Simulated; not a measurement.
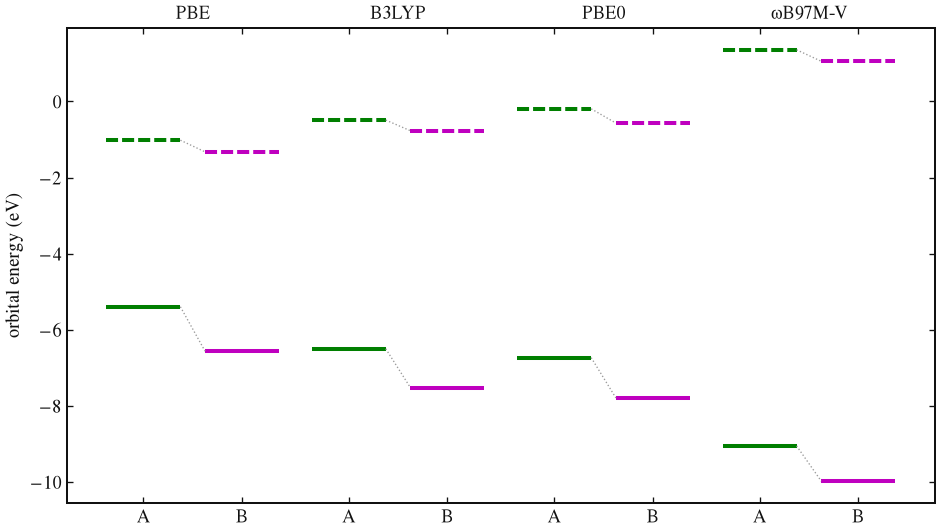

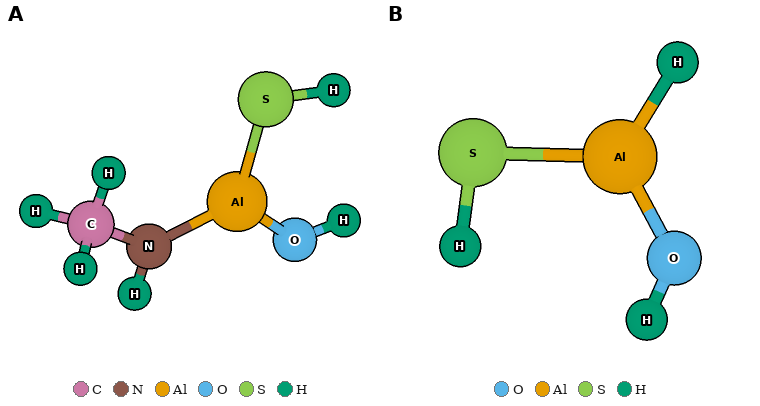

One change: A, CH₆AlNOS (SMILES C[NH][Al]([OH])[SH]), becomes B, AlH₃SO (SMILES [OH][AlH][SH]). CH₄N (bound through N) on Al is replaced by H. HOMO (solid) and LUMO (dashed) computed in def2-TZVPP at PBE0-D4/def2-TZVP geometries, both minima by their frequencies, gas phase. Empty levels above zero depend strongly on the basis.

What does the change do to HOMO and LUMO?

Answer. PBE: the HOMO falls by 1.17 eV, the LUMO falls by 0.31 eV, and the separation goes from 4.38 to 5.24 eV. B3LYP: the HOMO falls by 1.02 eV, the LUMO falls by 0.28 eV, and the separation goes from 6.01 to 6.75 eV. PBE0: the HOMO falls by 1.06 eV, the LUMO falls by 0.37 eV, and the separation goes from 6.54 to 7.22 eV. ωB97M-V: the HOMO falls by 0.93 eV, the LUMO falls by 0.30 eV, and the separation goes from 10.41 to 11.04 eV.

Do the functionals agree on the effect?

Answer. They agree on the direction for both levels; the HOMO shift lies between −1.17 and −0.93 eV and the LUMO shift between −0.37 and −0.28 eV, while the separations themselves differ by up to 6.0 eV between functionals.

Known limits of this run: one conformer of each flexible molecule.
